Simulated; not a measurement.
**CrH (sextet): the potential curve near its minimum**

The task, for CrH (sextet): the potential curve near its minimum. Spin multiplicity 6.

Program: an electronic-structure code. Level of theory: the levels named in each step. These are calculated values, not measurements.

## 1. The starting structure

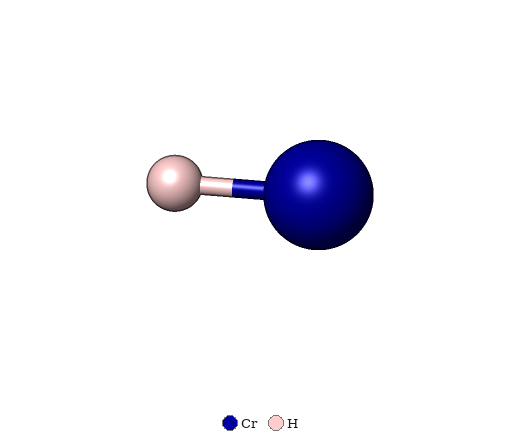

Start, viewed from a chosen angle; chromium blue, hydrogen pink.

Structure file:

```xyz
2

Cr    0.0000    0.0000    0.0000
H     0.0000    0.0000    1.5339
```

## 2. A rough first relaxation, PBE-D4/def2-SVP

This run stands in another session on the same molecule. It ended at:

```xyz
2

Cr    0.0000    0.0000   -0.0604
H     0.0000    0.0000    1.5943
```

## 3. Relaxation, PBE0-D4/def2-TZVPP

This run stands in another session on the same molecule. It ended at:

```xyz
2

Cr    0.0000    0.0000   -0.0655
H     0.0000    0.0000    1.5994
```

## 4. Bond length 1.4651 Å, PBE0-D4/def2-QZVPP

input.yaml reads:

```yaml
crystal:
  periodic: [false, false, false]
  atoms:
    - { symbol: Cr, position_ang: [0.0, 0.0, 0.0] }
    - { symbol: H, position_ang: [0.0, 0.0, 1.4651] }
magnetization:
  spin_polarized: true
  initial_magnetization: 5
basis:
  gaussian: { orbitals: def2-QZVPP.json }
hamiltonian:
  xc: pbe0
  dispersion: d4
```

Started as:

```console
$ dft run input.yaml --threads 2 --pin off --max-ram 5120MiB --backend cpu --events-out ev --progress --plain --runs-dir out
```

Standard output, shortened:

```text
Warning: RAYON_NUM_THREADS=2 ignored (pool sized by the plan → 2); use --threads N
[...]
Functional definition: PBE0
[...]
696 factors; their error is unknown
[...]
mean field -28430.97796493 eV, -1044.8191690020 hartree, gradient 1.8e-5 eV, S^2 8.794329; 0 other end points of the search recorded, 0 dependent functions left out
reference -28430.97799857 eV, -1044.8191702384 hartree; 15, 10 occupied and 108, 113 virtual orbitals, 696 factors
Total energy: -28430.99048840 eV, -1044.8196292313 hartree
```

Wall time 3.3 s (2 threads of Intel Xeon at 2.50GHz (Skylake/Cascade Lake), shared host); peak memory 0.21 GiB.

## 5. Bond length 1.5317 Å, PBE0-D4/def2-QZVPP

Edit input.yaml of step 4 so:

```diff
@@ -4,3 +4,3 @@
     - { symbol: Cr, position_ang: [0.0, 0.0, 0.0] }
-    - { symbol: H, position_ang: [0.0, 0.0, 1.4651] }
+    - { symbol: H, position_ang: [0.0, 0.0, 1.5317] }
 magnetization:
```

Started as:

```console
$ dft run input.yaml --threads 2 --pin off --max-ram 5120MiB --backend cpu --events-out ev --progress --plain --runs-dir out
```

Standard output, shortened:

```text
Warning: RAYON_NUM_THREADS=2 ignored (pool sized by the plan → 2); use --threads N
[...]
[... 1 set-up line as earlier in the session ...]
[...]
696 factors; their error is unknown
[...]
mean field -28431.12762124 eV, -1044.8246687701 hartree, gradient 2.6e-5 eV, S^2 8.798938; 0 other end points of the search recorded, 0 dependent functions left out
reference -28431.12765483 eV, -1044.8246700045 hartree; 15, 10 occupied and 108, 113 virtual orbitals, 696 factors
Total energy: -28431.14025846 eV, -1044.8251331794 hartree
```

It took 3.7 s on 2 threads of Intel Xeon at 2.50GHz (Skylake/Cascade Lake), shared host; peak memory 0.21 GiB.

## 6. Bond length 1.59 Å, PBE0-D4/def2-QZVPP

Edit input.yaml of step 5 so:

```diff
@@ -4,3 +4,3 @@
     - { symbol: Cr, position_ang: [0.0, 0.0, 0.0] }
-    - { symbol: H, position_ang: [0.0, 0.0, 1.5317] }
+    - { symbol: H, position_ang: [0.0, 0.0, 1.59] }
 magnetization:
```

Started as:

```console
$ dft run input.yaml --threads 2 --pin off --max-ram 5120MiB --backend cpu --events-out ev --progress --plain --runs-dir out
```

Standard output, shortened:

```text
Warning: RAYON_NUM_THREADS=2 ignored (pool sized by the plan → 2); use --threads N
[...]
[... 1 set-up line as earlier in the session ...]
[...]
696 factors; their error is unknown
[...]
mean field -28431.19902370 eV, -1044.8272927622 hartree, gradient 3.3e-5 eV, S^2 8.803407; 0 other end points of the search recorded, 0 dependent functions left out
reference -28431.19905726 eV, -1044.8272939953 hartree; 15, 10 occupied and 108, 113 virtual orbitals, 696 factors
Total energy: -28431.21206549 eV, -1044.8277720392 hartree
```

Run time: 3.9 s. Hardware: 2 threads of Intel Xeon at 2.50GHz (Skylake/Cascade Lake), shared host; peak memory 0.21 GiB.

## 7. Bond length 1.6316 Å, PBE0-D4/def2-QZVPP

Edit input.yaml of step 6 so:

```diff
@@ -4,3 +4,3 @@
     - { symbol: Cr, position_ang: [0.0, 0.0, 0.0] }
-    - { symbol: H, position_ang: [0.0, 0.0, 1.59] }
+    - { symbol: H, position_ang: [0.0, 0.0, 1.6316] }
 magnetization:
```

Started as:

```console
$ dft run input.yaml --threads 2 --pin off --max-ram 5120MiB --backend cpu --events-out ev --progress --plain --runs-dir out
```

Standard output, shortened:

```text
Warning: RAYON_NUM_THREADS=2 ignored (pool sized by the plan → 2); use --threads N
[...]
[... 1 set-up line as earlier in the session ...]
[...]
696 factors; their error is unknown
[...]
mean field -28431.22257265 eV, -1044.8281581699 hartree, gradient 3.9e-5 eV, S^2 8.806919; 0 other end points of the search recorded, 0 dependent functions left out
reference -28431.22260618 eV, -1044.8281594022 hartree; 15, 10 occupied and 108, 113 virtual orbitals, 696 factors
Total energy: -28431.23622568 eV, -1044.8286599097 hartree
```

Wall time 3.8 s (2 threads of Intel Xeon at 2.50GHz (Skylake/Cascade Lake), shared host); peak memory 0.21 GiB.

## 8. Bond length 1.6649 Å, PBE0-D4/def2-QZVPP

Edit input.yaml of step 7 so:

```diff
@@ -4,3 +4,3 @@
     - { symbol: Cr, position_ang: [0.0, 0.0, 0.0] }
-    - { symbol: H, position_ang: [0.0, 0.0, 1.6316] }
+    - { symbol: H, position_ang: [0.0, 0.0, 1.6649] }
 magnetization:
```

Started as:

```console
$ dft run input.yaml --threads 2 --pin off --max-ram 5120MiB --backend cpu --events-out ev --progress --plain --runs-dir out
```

Standard output, shortened:

```text
Warning: RAYON_NUM_THREADS=2 ignored (pool sized by the plan → 2); use --threads N
[...]
[... 1 set-up line as earlier in the session ...]
[...]
696 factors; their error is unknown
[...]
mean field -28431.22765240 eV, -1044.8283448473 hartree, gradient 4.3e-5 eV, S^2 8.809964; 0 other end points of the search recorded, 0 dependent functions left out
reference -28431.22768591 eV, -1044.8283460791 hartree; 15, 10 occupied and 108, 113 virtual orbitals, 696 factors
Total energy: -28431.24205219 eV, -1044.8288740298 hartree
```

Wall time 3.5 s (2 threads of Intel Xeon at 2.50GHz (Skylake/Cascade Lake), shared host); peak memory 0.21 GiB.

## 9. Bond length 1.7066 Å, PBE0-D4/def2-QZVPP

Edit input.yaml of step 8 so:

```diff
@@ -4,3 +4,3 @@
     - { symbol: Cr, position_ang: [0.0, 0.0, 0.0] }
-    - { symbol: H, position_ang: [0.0, 0.0, 1.6649] }
+    - { symbol: H, position_ang: [0.0, 0.0, 1.7066] }
 magnetization:
```

Started as:

```console
$ dft run input.yaml --threads 2 --pin off --max-ram 5120MiB --backend cpu --events-out ev --progress --plain --runs-dir out
```

Standard output, shortened:

```text
Warning: RAYON_NUM_THREADS=2 ignored (pool sized by the plan → 2); use --threads N
[...]
[... 1 set-up line as earlier in the session ...]
[...]
696 factors; their error is unknown
[...]
mean field -28431.21927095 eV, -1044.8280368349 hartree, gradient 4.6e-5 eV, S^2 8.814119; 0 other end points of the search recorded, 0 dependent functions left out
reference -28431.21930446 eV, -1044.8280380663 hartree; 15, 10 occupied and 108, 113 virtual orbitals, 696 factors
Total energy: -28431.23483359 eV, -1044.8286087515 hartree
```

It took 3.5 s on 2 threads of Intel Xeon at 2.50GHz (Skylake/Cascade Lake), shared host; peak memory 0.21 GiB.

## 10. Bond length 1.7565 Å, PBE0-D4/def2-QZVPP

Edit input.yaml of step 9 so:

```diff
@@ -4,3 +4,3 @@
     - { symbol: Cr, position_ang: [0.0, 0.0, 0.0] }
-    - { symbol: H, position_ang: [0.0, 0.0, 1.7066] }
+    - { symbol: H, position_ang: [0.0, 0.0, 1.7565] }
 magnetization:
```

Started as:

```console
$ dft run input.yaml --threads 2 --pin off --max-ram 5120MiB --backend cpu --events-out ev --progress --plain --runs-dir out
```

Standard output, shortened:

```text
Warning: RAYON_NUM_THREADS=2 ignored (pool sized by the plan → 2); use --threads N
[...]
[... 1 set-up line as earlier in the session ...]
[...]
696 factors; their error is unknown
[...]
mean field -28431.19112400 eV, -1044.8270024534 hartree, gradient 3.5e-5 eV, S^2 8.819677; 0 other end points of the search recorded, 0 dependent functions left out
reference -28431.19115750 eV, -1044.8270036845 hartree; 15, 10 occupied and 108, 113 virtual orbitals, 696 factors
Total energy: -28431.20801820 eV, -1044.8276233040 hartree
```

It took 3.7 s on 2 threads of Intel Xeon at 2.50GHz (Skylake/Cascade Lake), shared host; peak memory 0.21 GiB.

## 11. Bond length 1.8148 Å, PBE0-D4/def2-QZVPP

Edit input.yaml of step 10 so:

```diff
@@ -4,3 +4,3 @@
     - { symbol: Cr, position_ang: [0.0, 0.0, 0.0] }
-    - { symbol: H, position_ang: [0.0, 0.0, 1.7565] }
+    - { symbol: H, position_ang: [0.0, 0.0, 1.8148] }
 magnetization:
```

Started as:

```console
$ dft run input.yaml --threads 2 --pin off --max-ram 5120MiB --backend cpu --events-out ev --progress --plain --runs-dir out
```

Standard output, shortened:

```text
Warning: RAYON_NUM_THREADS=2 ignored (pool sized by the plan → 2); use --threads N
[...]
[... 1 set-up line as earlier in the session ...]
[...]
696 factors; their error is unknown
[...]
mean field -28431.13809529 eV, -1044.8250536842 hartree, gradient 7.8e-5 eV, S^2 8.827145; 0 other end points of the search recorded, 0 dependent functions left out
reference -28431.13812878 eV, -1044.8250549152 hartree; 15, 10 occupied and 108, 113 virtual orbitals, 696 factors
Total energy: -28431.15671456 eV, -1044.8257379299 hartree
```

It took 3.5 s on 2 threads of Intel Xeon at 2.50GHz (Skylake/Cascade Lake), shared host; peak memory 0.21 GiB.

## 12. Bond length 1.898 Å, PBE0-D4/def2-QZVPP

Edit input.yaml of step 11 so:

```diff
@@ -4,3 +4,3 @@
     - { symbol: Cr, position_ang: [0.0, 0.0, 0.0] }
-    - { symbol: H, position_ang: [0.0, 0.0, 1.8148] }
+    - { symbol: H, position_ang: [0.0, 0.0, 1.898] }
 magnetization:
```

Started as:

```console
$ dft run input.yaml --threads 2 --pin off --max-ram 5120MiB --backend cpu --events-out ev --progress --plain --runs-dir out
```

Standard output, shortened:

```text
Warning: RAYON_NUM_THREADS=2 ignored (pool sized by the plan → 2); use --threads N
[...]
[... 1 set-up line as earlier in the session ...]
[...]
696 factors; their error is unknown
[...]
mean field -28431.03433275 eV, -1044.8212404814 hartree, gradient 1.7e-5 eV, S^2 8.840078; 1 other end points of the search recorded, 0 dependent functions left out
reference -28431.03436627 eV, -1044.8212417131 hartree; 15, 10 occupied and 108, 113 virtual orbitals, 696 factors
Total energy: -28431.05828490 eV, -1044.8221207067 hartree
```

It took 4.1 s on 2 threads of Intel Xeon at 2.50GHz (Skylake/Cascade Lake), shared host; peak memory 0.21 GiB.

## 13. Bond length 1.4651 Å, PBE-D4/def2-QZVPP

input.yaml reads:

```yaml
crystal:
  periodic: [false, false, false]
  atoms:
    - { symbol: Cr, position_ang: [0.0, 0.0, 0.0] }
    - { symbol: H, position_ang: [0.0, 0.0, 1.4651] }
magnetization:
  spin_polarized: true
  initial_magnetization: 5
basis:
  gaussian: { orbitals: def2-QZVPP.json }
hamiltonian:
  xc: pbe
  dispersion: d4
```

Started as:

```console
$ dft run input.yaml --threads 2 --pin off --max-ram 5120MiB --backend cpu --events-out ev --progress --plain --runs-dir out
```

Standard output, shortened:

```text
Warning: RAYON_NUM_THREADS=2 ignored (pool sized by the plan → 2); use --threads N
[...]
Functional definition: PBE
[...]
590 factors; their error is unknown
[...]
mean field -28430.43716564 eV, -1044.7992949946 hartree, gradient 1.4e-5 eV, S^2 8.781090; 1 other end points of the search recorded, 0 dependent functions left out
reference -28430.43720962 eV, -1044.7992966111 hartree; 15, 10 occupied and 108, 113 virtual orbitals, 590 factors
Total energy: -28430.45248358 eV, -1044.7998579187 hartree
```

Run time: 5.4 s. Hardware: 2 threads of Intel Xeon at 2.50GHz (Skylake/Cascade Lake), shared host; peak memory 0.18 GiB.

## 14. Bond length 1.5317 Å, PBE-D4/def2-QZVPP

Edit input.yaml of step 13 so:

```diff
@@ -4,3 +4,3 @@
     - { symbol: Cr, position_ang: [0.0, 0.0, 0.0] }
-    - { symbol: H, position_ang: [0.0, 0.0, 1.4651] }
+    - { symbol: H, position_ang: [0.0, 0.0, 1.5317] }
 magnetization:
```

Started as:

```console
$ dft run input.yaml --threads 2 --pin off --max-ram 5120MiB --backend cpu --events-out ev --progress --plain --runs-dir out
```

Standard output, shortened:

```text
Warning: RAYON_NUM_THREADS=2 ignored (pool sized by the plan → 2); use --threads N
[...]
[... 1 set-up line as earlier in the session ...]
[...]
590 factors; their error is unknown
[...]
mean field -28430.57691020 eV, -1044.8044305128 hartree, gradient 5.5e-5 eV, S^2 8.785799; 2 other end points of the search recorded, 0 dependent functions left out
reference -28430.57695412 eV, -1044.8044321267 hartree; 15, 10 occupied and 108, 113 virtual orbitals, 590 factors
Total energy: -28430.59236405 eV, -1044.8049984313 hartree
```

Run time: 6.5 s. Hardware: 2 threads of Intel Xeon at 2.50GHz (Skylake/Cascade Lake), shared host; peak memory 0.2 GiB.

## 15. Bond length 1.59 Å, PBE-D4/def2-QZVPP

Edit input.yaml of step 14 so:

```diff
@@ -4,3 +4,3 @@
     - { symbol: Cr, position_ang: [0.0, 0.0, 0.0] }
-    - { symbol: H, position_ang: [0.0, 0.0, 1.5317] }
+    - { symbol: H, position_ang: [0.0, 0.0, 1.59] }
 magnetization:
```

Started as:

```console
$ dft run input.yaml --threads 2 --pin off --max-ram 5120MiB --backend cpu --events-out ev --progress --plain --runs-dir out
```

Standard output, shortened:

```text
Warning: RAYON_NUM_THREADS=2 ignored (pool sized by the plan → 2); use --threads N
[...]
[... 1 set-up line as earlier in the session ...]
[...]
590 factors; their error is unknown
[...]
mean field -28430.64071259 eV, -1044.8067752074 hartree, gradient 1.4e-5 eV, S^2 8.790417; 7 other end points of the search recorded, 0 dependent functions left out
reference -28430.64075647 eV, -1044.8067768200 hartree; 15, 10 occupied and 108, 113 virtual orbitals, 590 factors
Total energy: -28430.65665755 eV, -1044.8073611738 hartree
```

Wall time 11 s (2 threads of Intel Xeon at 2.50GHz (Skylake/Cascade Lake), shared host); peak memory 0.21 GiB.

## 16. Bond length 1.6316 Å, PBE-D4/def2-QZVPP

Edit input.yaml of step 15 so:

```diff
@@ -4,3 +4,3 @@
     - { symbol: Cr, position_ang: [0.0, 0.0, 0.0] }
-    - { symbol: H, position_ang: [0.0, 0.0, 1.59] }
+    - { symbol: H, position_ang: [0.0, 0.0, 1.6316] }
 magnetization:
```

Started as:

```console
$ dft run input.yaml --threads 2 --pin off --max-ram 5120MiB --backend cpu --events-out ev --progress --plain --runs-dir out
```

Standard output, shortened:

```text
Warning: RAYON_NUM_THREADS=2 ignored (pool sized by the plan → 2); use --threads N
[...]
[... 1 set-up line as earlier in the session ...]
[...]
590 factors; their error is unknown
[...]
mean field -28430.65940581 eV, -1044.8074621703 hartree, gradient 2.0e-5 eV, S^2 8.794046; 7 other end points of the search recorded, 0 dependent functions left out
reference -28430.65944968 eV, -1044.8074637827 hartree; 15, 10 occupied and 108, 113 virtual orbitals, 590 factors
Total energy: -28430.67609484 eV, -1044.8080754809 hartree
```

It took 10 s on 2 threads of Intel Xeon at 2.50GHz (Skylake/Cascade Lake), shared host; peak memory 0.21 GiB.

## 17. Bond length 1.6649 Å, PBE-D4/def2-QZVPP

Edit input.yaml of step 16 so:

```diff
@@ -4,3 +4,3 @@
     - { symbol: Cr, position_ang: [0.0, 0.0, 0.0] }
-    - { symbol: H, position_ang: [0.0, 0.0, 1.6316] }
+    - { symbol: H, position_ang: [0.0, 0.0, 1.6649] }
 magnetization:
```

Started as:

```console
$ dft run input.yaml --threads 2 --pin off --max-ram 5120MiB --backend cpu --events-out ev --progress --plain --runs-dir out
```

Standard output, shortened:

```text
Warning: RAYON_NUM_THREADS=2 ignored (pool sized by the plan → 2); use --threads N
[...]
[... 1 set-up line as earlier in the session ...]
[...]
590 factors; their error is unknown
[...]
mean field -28430.66091934 eV, -1044.8075177918 hartree, gradient 2.5e-5 eV, S^2 8.797179; 7 other end points of the search recorded, 0 dependent functions left out
reference -28430.66096323 eV, -1044.8075194045 hartree; 15, 10 occupied and 108, 113 virtual orbitals, 590 factors
Total energy: -28430.67851808 eV, -1044.8081645334 hartree
```

Wall time 11 s (2 threads of Intel Xeon at 2.50GHz (Skylake/Cascade Lake), shared host); peak memory 0.21 GiB.

## 18. Bond length 1.7066 Å, PBE-D4/def2-QZVPP

Edit input.yaml of step 17 so:

```diff
@@ -4,3 +4,3 @@
     - { symbol: Cr, position_ang: [0.0, 0.0, 0.0] }
-    - { symbol: H, position_ang: [0.0, 0.0, 1.6649] }
+    - { symbol: H, position_ang: [0.0, 0.0, 1.7066] }
 magnetization:
```

Started as:

```console
$ dft run input.yaml --threads 2 --pin off --max-ram 5120MiB --backend cpu --events-out ev --progress --plain --runs-dir out
```

Standard output, shortened:

```text
Warning: RAYON_NUM_THREADS=2 ignored (pool sized by the plan → 2); use --threads N
[...]
[... 1 set-up line as earlier in the session ...]
[...]
590 factors; their error is unknown
[...]
mean field -28430.64845436 eV, -1044.8070597120 hartree, gradient 2.3e-5 eV, S^2 8.801426; 7 other end points of the search recorded, 0 dependent functions left out
reference -28430.64849826 eV, -1044.8070613255 hartree; 15, 10 occupied and 108, 113 virtual orbitals, 590 factors
Total energy: -28430.66746956 eV, -1044.8077585078 hartree
```

Run time: 11 s. Hardware: 2 threads of Intel Xeon at 2.50GHz (Skylake/Cascade Lake), shared host; peak memory 0.23 GiB.

## 19. Bond length 1.7565 Å, PBE-D4/def2-QZVPP

Edit input.yaml of step 18 so:

```diff
@@ -4,3 +4,3 @@
     - { symbol: Cr, position_ang: [0.0, 0.0, 0.0] }
-    - { symbol: H, position_ang: [0.0, 0.0, 1.7066] }
+    - { symbol: H, position_ang: [0.0, 0.0, 1.7565] }
 magnetization:
```

Started as:

```console
$ dft run input.yaml --threads 2 --pin off --max-ram 5120MiB --backend cpu --events-out ev --progress --plain --runs-dir out
```

Standard output, shortened:

```text
Warning: RAYON_NUM_THREADS=2 ignored (pool sized by the plan → 2); use --threads N
[...]
[... 1 set-up line as earlier in the session ...]
[...]
590 factors; their error is unknown
[...]
mean field -28430.61594949 eV, -1044.8058651800 hartree, gradient 2.8e-5 eV, S^2 8.807038; 7 other end points of the search recorded, 0 dependent functions left out
reference -28430.61599344 eV, -1044.8058667952 hartree; 15, 10 occupied and 108, 113 virtual orbitals, 590 factors
Total energy: -28430.63658472 eV, -1044.8066235108 hartree
```

Run time: 11 s. Hardware: 2 threads of Intel Xeon at 2.50GHz (Skylake/Cascade Lake), shared host; peak memory 0.23 GiB.

## 20. Bond length 1.8148 Å, PBE-D4/def2-QZVPP

Edit input.yaml of step 19 so:

```diff
@@ -4,3 +4,3 @@
     - { symbol: Cr, position_ang: [0.0, 0.0, 0.0] }
-    - { symbol: H, position_ang: [0.0, 0.0, 1.7565] }
+    - { symbol: H, position_ang: [0.0, 0.0, 1.8148] }
 magnetization:
```

Started as:

```console
$ dft run input.yaml --threads 2 --pin off --max-ram 5120MiB --backend cpu --events-out ev --progress --plain --runs-dir out
```

Standard output, shortened:

```text
Warning: RAYON_NUM_THREADS=2 ignored (pool sized by the plan → 2); use --threads N
[...]
[... 1 set-up line as earlier in the session ...]
[...]
590 factors; their error is unknown
[...]
mean field -28430.55850815 eV, -1044.8037542496 hartree, gradient 1.5e-5 eV, S^2 8.814443; 7 other end points of the search recorded, 0 dependent functions left out
reference -28430.55855217 eV, -1044.8037558676 hartree; 15, 10 occupied and 108, 113 virtual orbitals, 590 factors
Total energy: -28430.58124003 eV, -1044.8045896310 hartree
```

Wall time 12 s (2 threads of Intel Xeon at 2.50GHz (Skylake/Cascade Lake), shared host); peak memory 0.21 GiB.

## 21. Bond length 1.898 Å, PBE-D4/def2-QZVPP

Edit input.yaml of step 20 so:

```diff
@@ -4,3 +4,3 @@
     - { symbol: Cr, position_ang: [0.0, 0.0, 0.0] }
-    - { symbol: H, position_ang: [0.0, 0.0, 1.8148] }
+    - { symbol: H, position_ang: [0.0, 0.0, 1.898] }
 magnetization:
```

Started as:

```console
$ dft run input.yaml --threads 2 --pin off --max-ram 5120MiB --backend cpu --events-out ev --progress --plain --runs-dir out
```

Standard output, shortened:

```text
Warning: RAYON_NUM_THREADS=2 ignored (pool sized by the plan → 2); use --threads N
[...]
[... 1 set-up line as earlier in the session ...]
[...]
590 factors; their error is unknown
[...]
mean field -28430.44958511 eV, -1044.7997514021 hartree, gradient 4.1e-5 eV, S^2 8.826904; 7 other end points of the search recorded, 0 dependent functions left out
reference -28430.44962927 eV, -1044.7997530246 hartree; 15, 10 occupied and 108, 113 virtual orbitals, 590 factors
Total energy: -28430.47880414 eV, -1044.8008251814 hartree
```

Wall time 12 s (2 threads of Intel Xeon at 2.50GHz (Skylake/Cascade Lake), shared host); peak memory 0.21 GiB.

## 22. Bond length 1.4651 Å, r2SCAN-D4/def2-QZVPP

input.yaml reads:

```yaml
crystal:
  periodic: [false, false, false]
  atoms:
    - { symbol: Cr, position_ang: [0.0, 0.0, 0.0] }
    - { symbol: H, position_ang: [0.0, 0.0, 1.4651] }
magnetization:
  spin_polarized: true
  initial_magnetization: 5
basis:
  gaussian: { orbitals: def2-QZVPP.json }
hamiltonian:
  xc: r2scan
  dispersion: d4
```

Started as:

```console
$ dft run input.yaml --threads 2 --pin off --max-ram 5120MiB --backend cpu --events-out ev --progress --plain --runs-dir out
```

Standard output, shortened:

```text
Warning: RAYON_NUM_THREADS=2 ignored (pool sized by the plan → 2); use --threads N
[...]
Functional definition: r2SCAN
[...]
590 factors; their error is unknown
[...]
mean field -28436.16377894 eV, -1045.0097441519 hartree, gradient 2.9e-5 eV, S^2 8.799244; 0 other end points of the search recorded, 0 dependent functions left out
reference -28436.16380114 eV, -1045.0097449679 hartree; 15, 10 occupied and 108, 113 virtual orbitals, 590 factors
Total energy: -28436.16696441 eV, -1045.0098612159 hartree
```

It took 5 s on 2 threads of Intel Xeon at 2.50GHz (Skylake/Cascade Lake), shared host; peak memory 0.22 GiB.

(Part 1 of 2 ends here.)
